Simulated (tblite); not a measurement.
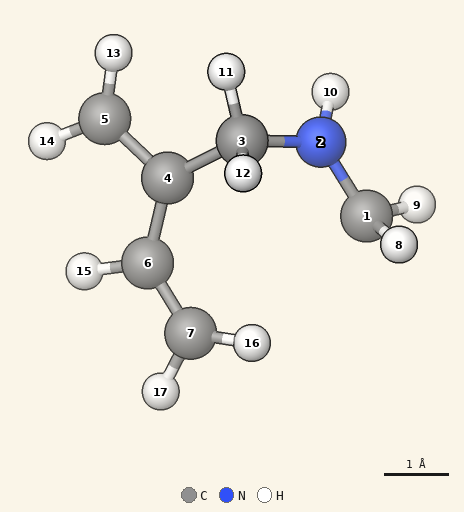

C6H10N (multiplicity 2), before the relaxation. A ball-and-stick model, seen face on.

Computed with tblite, GFN2-xTB geometry optimisation, gas phase.

```xyz
17

C     1.4359    1.7413    0.1539
N     1.6395    0.4406    0.5949
C     0.9943   -0.6750    0.0519
C    -0.4552   -0.8259    0.2598
C    -0.7842   -1.9432    1.0128
C    -1.5729   -0.0557   -0.1746
C    -1.6315    1.0269   -0.8941
H     1.9148    1.9895   -0.8340
H     1.8256    2.4737    0.8899
H     1.9181    0.3423    1.6128
H     1.4999   -1.6086    0.4557
H     1.1123   -0.7610   -1.0675
H    -0.0088   -2.5957    1.3736
H    -1.8406   -2.1335    1.2101
H    -2.5771   -0.4318    0.1619
H    -0.8396    1.5918   -1.3183
H    -2.6376    1.4363   -1.0855
```

Where does the relaxation end?

Answer. The atom that moves furthest after the best rigid fit is H10 (0.70 Å). Largest moves by element: H 0.70 Å, C 0.20 Å, N 0.18 Å. Among the contacts that change: N2–C3 1.398 → 1.455 Å, C1–H8 1.126 → 1.073 Å, N2–H10 1.060 → 1.012 Å, C4–C5 1.387 → 1.342 Å. Among the angles between lasting bonds that change: H8–C1–H9 106.7° → 119.9°, C3–C4–C6 132.4° → 119.2°, N2–C3–C4 118.8° → 110.2°. Among other motions, groups turn about N2–C3 by about 35°. Over 53 geometry steps the energy falls by 21.6 kcal/mol. Cost: 0.45 s on 1 thread of Arm Neoverse N1, with other jobs on the host.

History of the run:

```json
{"step": "0", "E − E(0), kcal/mol": "0.00"}
{"step": "1", "E − E(0), kcal/mol": "-7.44"}
{"step": "2", "E − E(0), kcal/mol": "-10.00"}
{"step": "3", "E − E(0), kcal/mol": "-11.22"}
{"step": "4", "E − E(0), kcal/mol": "-13.34"}
{"step": "5", "E − E(0), kcal/mol": "-14.19"}
{"step": "6", "E − E(0), kcal/mol": "-14.72"}
{"step": "7", "E − E(0), kcal/mol": "-15.18"}
{"step": "8", "E − E(0), kcal/mol": "-15.73"}
{"step": "9", "E − E(0), kcal/mol": "-16.25"}
{"step": "10", "E − E(0), kcal/mol": "-16.77"}
{"step": "12", "E − E(0), kcal/mol": "-18.07"}
{"step": "15", "E − E(0), kcal/mol": "-19.53"}
{"step": "17", "E − E(0), kcal/mol": "-19.94"}
{"step": "19", "E − E(0), kcal/mol": "-20.22"}
{"step": "21", "E − E(0), kcal/mol": "-20.44"}
{"step": "24", "E − E(0), kcal/mol": "-20.92"}
{"step": "26", "E − E(0), kcal/mol": "-21.15"}
{"step": "28", "E − E(0), kcal/mol": "-21.23"}
{"step": "30", "E − E(0), kcal/mol": "-21.28"}
{"step": "33", "E − E(0), kcal/mol": "-21.38"}
{"step": "35", "E − E(0), kcal/mol": "-21.43"}
{"step": "37", "E − E(0), kcal/mol": "-21.47"}
{"step": "39", "E − E(0), kcal/mol": "-21.49"}
{"step": "42", "E − E(0), kcal/mol": "-21.51"}
{"step": "44", "E − E(0), kcal/mol": "-21.53"}
{"step": "46", "E − E(0), kcal/mol": "-21.54"}
{"step": "48", "E − E(0), kcal/mol": "-21.56"}
{"step": "51", "E − E(0), kcal/mol": "-21.56"}
{"step": "53", "E − E(0), kcal/mol": "-21.56"}
```

The structure at the end:

```xyz
17

C     1.5445    1.7027    0.1626
N     1.4709    0.4306    0.6564
C     0.9272   -0.6618   -0.1363
C    -0.4843   -0.9635    0.2946
C    -0.7267   -1.9832    1.1326
C    -1.5565   -0.0807   -0.1236
C    -1.4395    1.0130   -0.8746
H     1.8487    1.8231   -0.8590
H     1.6610    2.5132    0.8527
H     1.2147    0.3695    1.6332
H     1.5557   -1.5448    0.0256
H     0.9772   -0.3854   -1.1901
H     0.0533   -2.6506    1.4570
H    -1.7148   -2.1791    1.5126
H    -2.5394   -0.3745    0.2251
H    -0.4966    1.3758   -1.2427
H    -2.3025    1.6074   -1.1227
```

After the run, drawn alike:

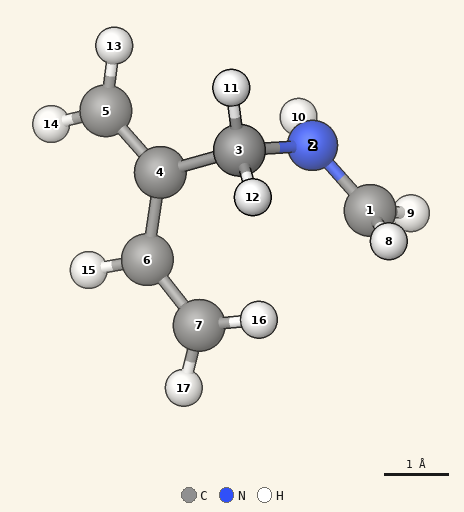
